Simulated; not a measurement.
## Electronic structure of CH$_{4}$BFSi in real space

```yaml
atoms:
  - { symbol: B, position_ang: [-0.6535, 1.1058, -0.4572] }
  - { symbol: Si, position_ang: [0.7717, -0.8455, 0.8561] }
  - { symbol: C, position_ang: [-0.1605, -0.3120, -0.5122] }
  - { symbol: F, position_ang: [-0.4253, -1.1232, -1.5612] }
  - { symbol: H, position_ang: [-1.3039, 1.5861, -1.3378] }
  - { symbol: H, position_ang: [-0.3677, 1.7481, 0.5128] }
  - { symbol: H, position_ang: [1.3560, -2.1972, 1.0172] }
  - { symbol: H, position_ang: [1.0175, 0.0974, 1.9588] }
```

Geometry: PBE0-D4/def2-TZVP.

These are results of RKS PBE0-D4/def2-TZVPP, not measurements.

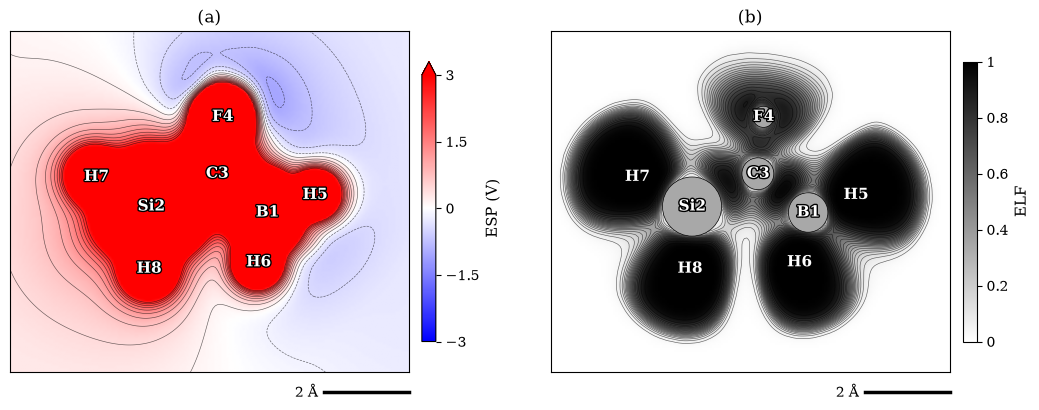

Figure 1. (a) electrostatic potential; (b) ELF on the molecular plane. Grey discs cover the atomic cores in the ELF map.

> What does the map show?

The section cuts through B, Si, C, F and H sites. C–F (1.35 Å): the ELF peaks at about 0.85 between the atoms, as expected for a polar covalent bond. C–B (1.50 Å): the ELF peaks at about 0.95 between the atoms, as expected for a covalent bond. C–Si (1.74 Å): the ELF peaks at about 0.95 between the atoms; localised, covalent bonding. B–H (1.20 Å): the ELF climbs to about 1 towards the hydrogen, as it does in any bond to H (an ordinary covalent bond to hydrogen). Si–H (1.47 Å): the ELF climbs to about 1 towards the hydrogen. The ELF also peaks beside F4, away from the bonds: lone-pair regions. In this plane, outside the dense part of the molecule, the potential is most negative (−1.0 V) near F4.

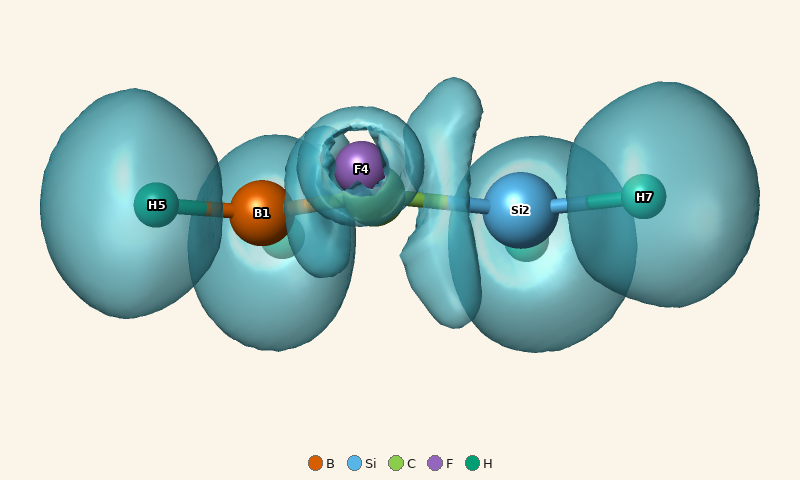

Figure 2. Isosurface of the electron localisation function at 0.85 (cyan), seen from one side. Core shells and regions of very low density are left out.

> Identify the bonds, lone pairs and shells in this picture.

At this value the surface marks out one region between bonded B–C atoms (shared pairs), one region between bonded C–Si atoms (shared pairs), four regions around hydrogen nuclei and one region wrapped around F (its lone pairs, merged into a ring or cap).

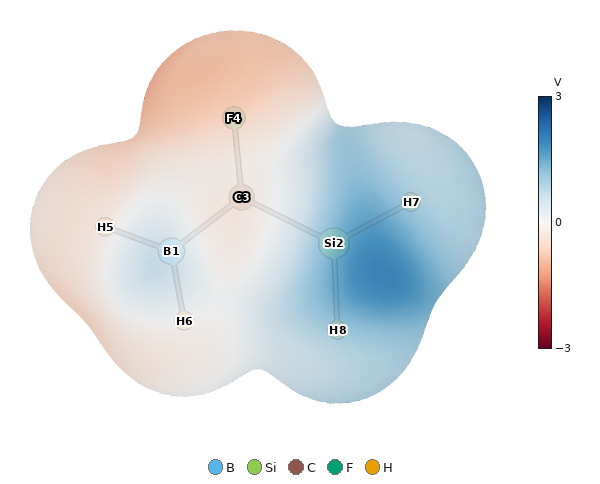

Figure 3. The molecular electrostatic potential painted on the density surface at 0.002 e/bohr³, seen across its widest extent; the colour scale runs from red (negative) to blue (positive).

> Where is the surface potential most negative and most positive?

The most negative region (about −1.0 V) lies over F4, the most positive (about +2.0 V) over Si2.

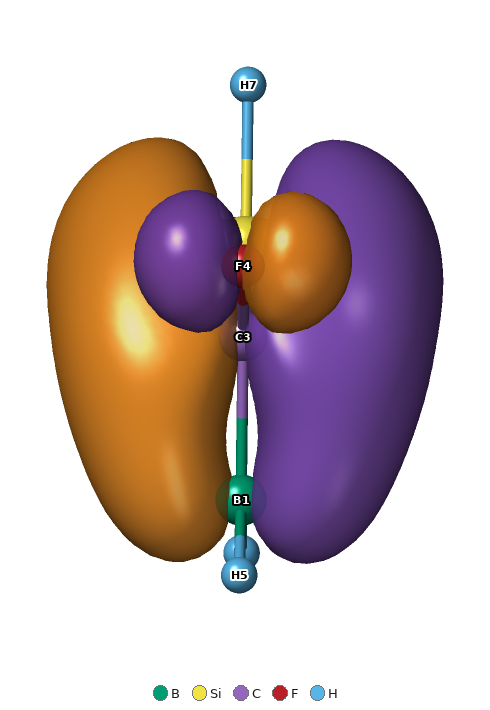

Figure 4. One frontier orbital at ±0.1 Å⁻³ᐟ² (orange and purple are the two phases), seen at an oblique angle.

> Which orbital is it: HOMO or LUMO?

The HOMO, at −7.15 eV. It lies mainly on C3 (about 35 %), Si2 (about 35 %), B1 (about 15 %) and F4 (about 15 %); it changes sign across the molecular plane (π type); π-bonding across B1–C3 and Si2–C3; π-antibonding (a node) across C3–F4.

Run time: the PBE0-D4/def2-TZVPP run behind this (8 atoms in its input) needed 2.5 s of wall time on 2 threads of Arm Neoverse V2. Launch command: `dft run in.yaml --threads 2 --pin off --events-out ev --progress --plain --max-ram 4352MiB`. The host was shared, and the program was a development build.
